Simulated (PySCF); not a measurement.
**What a change does: single-point calculation on C3H3B**

System: C3H3B.
Method of the first run: RKS PBE-D4/def2-TZVPP, density fitting (PySCF 2.14.0).

The geometry comes from this level: PBE0-D4/def2-TZVP. Text and figures count atoms from 1; the logs count them from 0 in places.

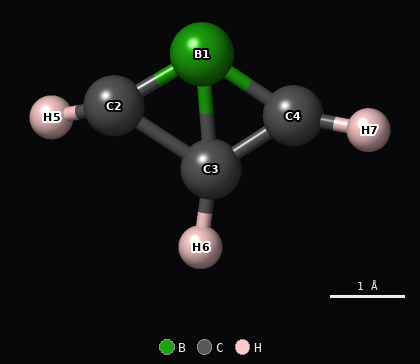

Figure 1. The structure as given in the input (ball-and-stick view, seen at a tilt; atoms are numbered from 1 in the order of the input). Bond lengths as drawn: B–C 1.40 to 1.60 Å, C–C 1.35 to 1.59 Å and C–H 1.07 to 1.08 Å.

Input, the first run:
```python
import json, numpy as np
from pyscf import gto, scf, dft, mp, cc
EV, BOHR = 27.211386245988, 0.529177210903
mol = gto.M(atom="""
B 0.630901 0.557402 -0.726466
C -0.739005 0.822240 -0.710237
C -0.229997 -0.239695 0.356701
C 1.107502 -0.411093 0.322886
H -1.658113 0.681250 -1.246972
H -0.984747 -0.631675 1.030324
H 1.861488 -0.788648 0.983085
""", basis="def2-tzvpp", charge=0, spin=0, max_memory=4335, verbose=0)
def mean_field(mol, dm=None):
    mf = dft.RKS(mol, xc="pbe").density_fit()
    mf.conv_tol = 1e-9; mf.grids.level = 4
    mf.kernel(dm0=dm)
    if not mf.converged: mf = mf.newton().run(mf.mo_coeff, mf.mo_occ)
    assert mf.converged
    return mf
def d4(mol):
    from pyscf.dispersion.dftd4 import DFTD4Dispersion
    real = gto.M(atom=[(mol.atom_pure_symbol(i), mol.atom_coord(i)) for i in range(7)], unit='B', charge=mol.charge, spin=None, basis='def2-svp', verbose=0)
    r = DFTD4Dispersion(real, xc="pbe", atm=True).get_dispersion(grad=True); return r["energy"], r["gradient"]
def energy_and_gradient(mol, dm=None):
    mf = mean_field(mol, dm); e, g = d4(mol)
    return mf, (mf.e_tot + e) * EV, (mf.nuc_grad_method().kernel()[:7] + g) * EV / BOHR
out = {}
mf = mean_field(mol); e = d4(mol)[0]
out.update(energy=(mf.e_tot + e) * EV, converged=True, dispersion=e * EV)
out['s2'] = mf.spin_square()[0]; out['nelec'] = mol.nelec
print(f"Total energy {out['energy']:.6f} eV, <S^2> {out['s2']:.4f}")
json.dump(out, open("out.json", "w"), default=float)
```

Launched with:
```bash
OMP_NUM_THREADS=2 python run.py
```

Hardware: 2 threads of Arm Neoverse V2, 23 GiB of memory available, shared host.

Output (the first run):
```
Total energy -3827.380991 eV, <S^2> 0.0000
```

The input of the second run differs as follows (lines with − go, lines with + come):
```diff
-    mf = dft.RKS(mol, xc="pbe").density_fit()
+    mf = dft.RKS(mol, xc="b3lypg").density_fit()
-    r = DFTD4Dispersion(real, xc="pbe", atm=True).get_dispersion(grad=True); return r["energy"], r["gradient"]
+    r = DFTD4Dispersion(real, xc="b3lyp", atm=True).get_dispersion(grad=True); return r["energy"], r["gradient"]
```

What does this change do to the results?

The total energies belong to different models, so their difference says nothing on which is more stable or more accurate. The functional changes from PBE to b3lypg.

Output (the second run):
```
Total energy -3832.758759 eV, <S^2> 0.0000
```

The two runs side by side:

```tsv
quantity	the first run	the second run
outcome	converged	converged
total energy (hartree)	−140.653657	−140.851286
basis functions	166	166
wall time (shared host)	12 s	11 s
```
